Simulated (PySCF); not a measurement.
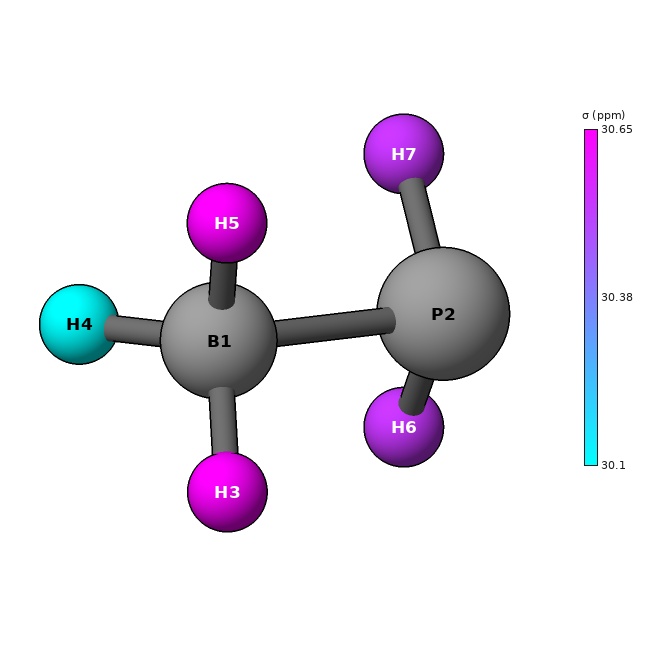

Atoms are coloured by their isotropic NMR shieldings (H only, the others grey). The species has charge −1 and is a spin singlet. The computed structure is the end point of a PBE0-D3(BJ)/def2-SVP optimisation. No frequency run is at hand to confirm it as a minimum. Properties computed with GIAO PBE0/pcSseg-1 NMR shielding, non-relativistic, gas phase (PySCF 2.14.0).

List the isotropic NMR shieldings of the H atoms.

```
atom  σ (ppm)
  H3    30.64
  H4    30.10
  H5    30.64
  H6    30.53
  H7    30.53
```

The PBE0/pcSseg-1 NMR shielding run behind this (7 atoms in its input) took 2.6 s (wall time) on one thread (processor not recorded).
